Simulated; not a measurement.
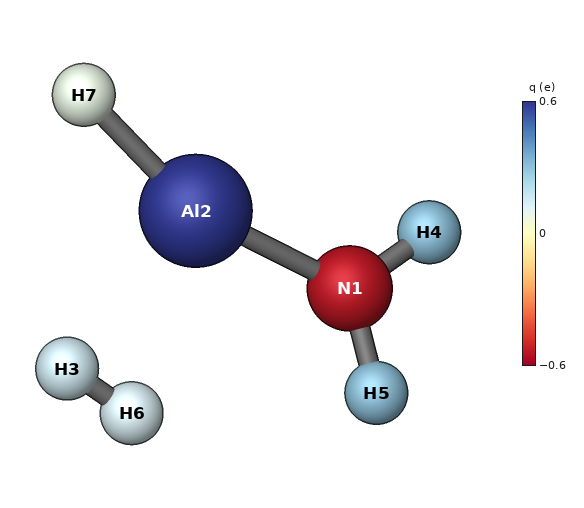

Atoms are coloured by their Mulliken charges. The species has charge +1 and is a spin singlet. The geometry was computed by an optimisation with PBE0-D4/def2-TZVP. No frequency run is at hand to confirm it as a minimum. Method: RKS PBE0-D4/def2-TZVP.

Which atom carries the highest charge (most positive or least negative)?

Al2 (0.59 e).

And the lowest?

N1 (−0.53 e).

Give the Mulliken charges atom by atom.

```tsv
atom	value (e)
N1	−0.53
Al2	0.59
H3	0.15
H4	0.30
H5	0.29
H6	0.13
H7	0.08
```

Mulliken values depend strongly on the basis set and can even reverse the polarity of a bond.

The PBE0-D4/def2-TZVP run behind this (7 atoms in its input) needed 16 s of wall time on 2 threads of Arm Neoverse V2. The host was shared, and the program was a development build.
